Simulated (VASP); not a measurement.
# Density of states by layer: Nb(100)

A slab of 7 layers with Nb(100) faces, not relaxed. Computed with PBE in VASP (a plane-wave cutoff of 300 eV and 12 × 12 × 1 k-points). The map gives each layer's density of states an atom. Energies come in steps of 0.2 eV.

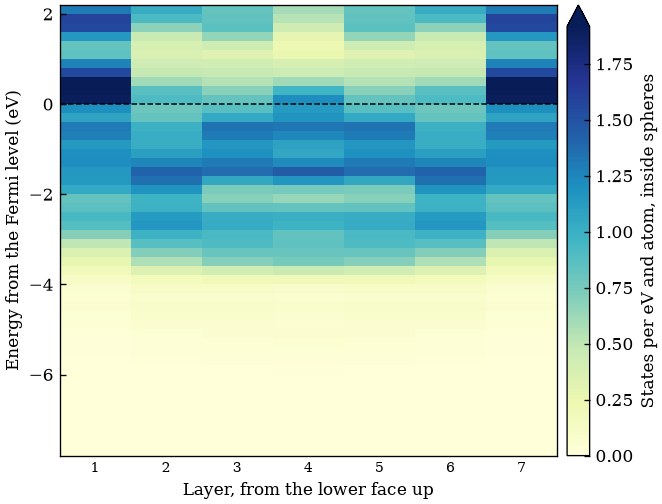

On average between 0 and 1 eV the outermost layers have 1.8 states per eV and atom, the middle layer 0.72. Between −4 and −2 eV the outermost layers have 0.56 states per eV and atom on average, the middle layer 0.73.

Measured cost: 4.1 min on 2 MPI ranks of AMD EPYC 7R43 (Zen 3), shared host (VASP, SCF and DOS, PBE, Nb, 7 atoms, k-mesh 12×12×1, cutoff 300 eV).
